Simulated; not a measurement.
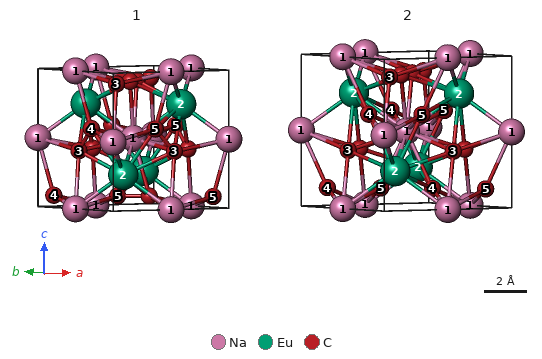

Two geometries of solid NaEuC₄ (a generated structure, set up in F-43m) (coarse preliminary run), drawn at one scale. One is the start of a relaxation, the other its converged end. A ball-and-stick model of the conventional cell (4 times the calculation's cell), seen from a free direction. Lengths and directions refer to the drawn axes.

Method: DFT PBE, scalar-relativistic, plane waves, PAW. (plane-wave cutoff 420 eV; k-point mesh 4 × 4 × 4; occupations gaussian; smearing width 0.1 eV; collinear spin; cell and atoms relaxed; force threshold 0.04 eV/Å; at most 70 steps)

Which of the two is the end point?

Answer. Structure 1 is the relaxed one. The largest moves relative to the cell, 0.47 Å, are those of C atoms. Eu and Na stay in place. Cell: a = b = c 7.355 → 6.685 Å (−9.1 %). Volume −24.9 %. Among the contacts that change: C–C 2.565 → 1.565 Å, C–Eu 3.046 → 2.729 Å, Eu–Na 3.185 → 2.894 Å, C–Na 3.053 → 2.897 Å. Bond angles that change, for instance: Eu–C–Eu 117.3° → 120.0°. The space group stays F-43m (No. 216). The energy falls by 1607 meV per atom in 5 accepted moves (7 points after the start). Largest force component: 0.67 eV/Å at the start, 0.0084 eV/Å at the end. The pressure goes from −17.59 to −0.30 GPa. The line search rejected the trial step at point 4 of the run, counted from 0. At 1 point the geometry stayed and the basis and grid were re-selected for the new cell (energy shift of 2.5 meV per atom at most each time). The run took 47 s on 1 thread of Arm Neoverse V2, on a shared host, peak memory 0.36 GiB.

Limits of the set-up: 4f states are treated without a Hubbard U.
